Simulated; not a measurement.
# States layer by layer in Rh(211)

The density of states of Rh(211), projected onto the atoms of each layer (PBE, 22 × 10 k-points in the plane). Symbols along the top name the layers, the dashed line is the Fermi level. The brightest or darkest 1 % of values share one colour.

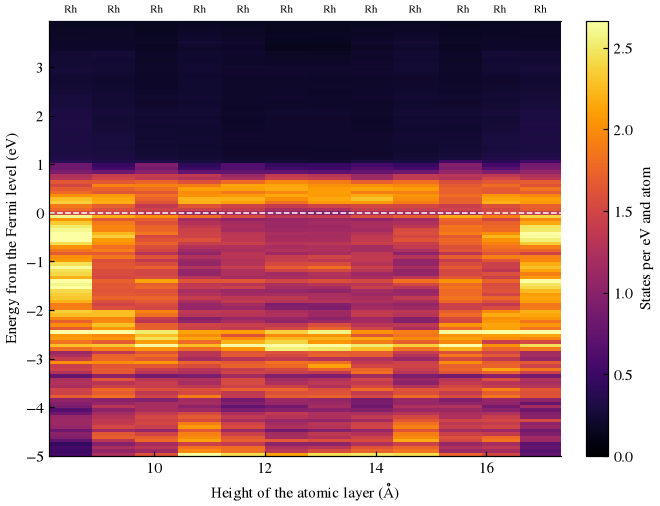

Within 1 eV of the Fermi level the lowest layer holds 1.93 states per eV and atom, the topmost 1.87 and the middle one 1.38. Near the lower face the layers keep the bulk's spacing, near the upper one they are relaxed.

Values given without a source come from calculations.

The run (SCF and DOS, PBE, Rh, 12 atoms, k-mesh 22×10×1, cutoff 420 eV) took 3.9 min on 4 threads of Arm Neoverse V2, shared host.
